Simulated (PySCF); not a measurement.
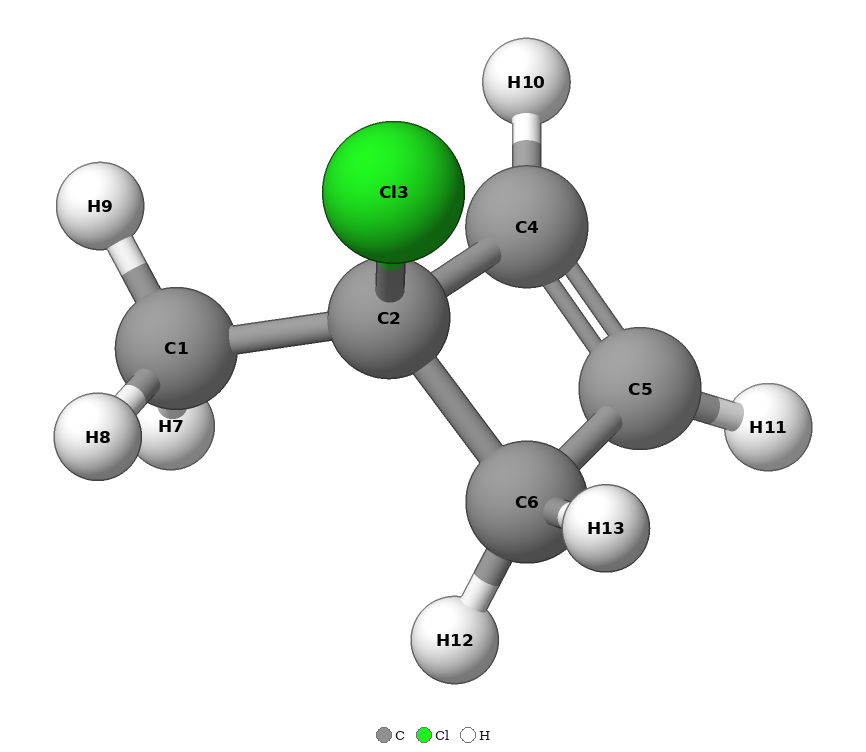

The atoms are numbered. Computed geometry: PBE0-D3(BJ)/def2-SVP optimisation. No frequency run is at hand to confirm it as a minimum.

Question: How are the neighbours of atom 1 arranged?

Answer: C1 has 4 neighbours (C2 at 1.51, H7 at 1.10, H8 at 1.10, H9 at 1.10 Å); the arrangement is tetrahedral.

Question: Which bond is the longest?

Answer: C2–Cl3, 1.812 Å.

Question: What is the dihedral angle C2–C4–C5–C6?

Answer: 3° in size, that is syn (eclipsed).

The PBE0-D3(BJ)/def2-SVP geometry optimisation behind this (13 atoms in its input) took 66 s of wall time on one thread (processor not recorded).
